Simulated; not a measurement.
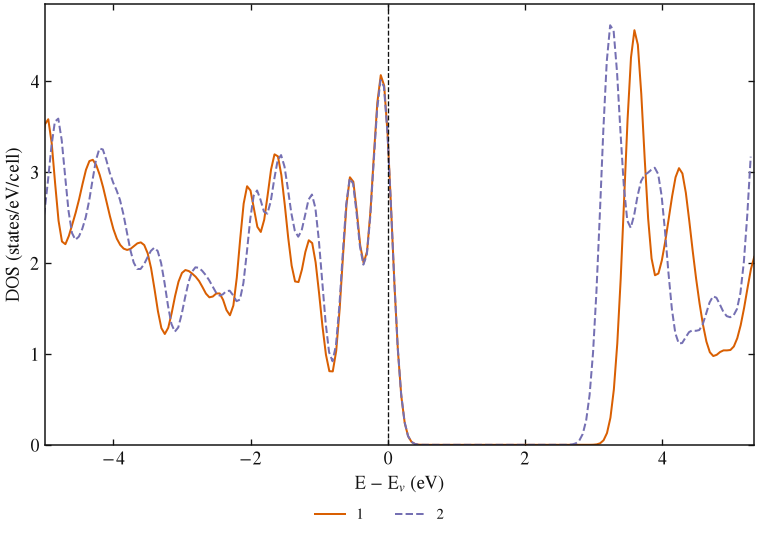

Total densities of states of SnO (slab), 4 atoms in the cell, uniaxial (y) strain −1.0%, by two methods on the same cell. The curves are built from the levels of the k mesh with Gaussians 0.3 eV wide, which also blur the band edges. Each is counted from its own valence-band top.

**Which curve is which? The methods: PBE, r2SCAN.**

1 is r2SCAN; 2 is PBE. r2SCAN gives a gap of 3.44 eV and PBE gives a gap of 3.08 eV.

Settings. r2SCAN: DFT, r2SCAN, plane waves, PAW, no spin polarisation, 8×8×1 k mesh, 500 eV cutoff. PBE: DFT, PBE, plane waves, PAW, no spin polarisation, 8×8×1 k mesh, 420 eV cutoff.

Run times: of two timed runs behind this (inputs of 4 atoms), the shorter took 6.1 s of wall time and the longer 17 s, on 4 threads of Arm Neoverse V1. The hosts were shared, so the times are rough. The program was a development build.
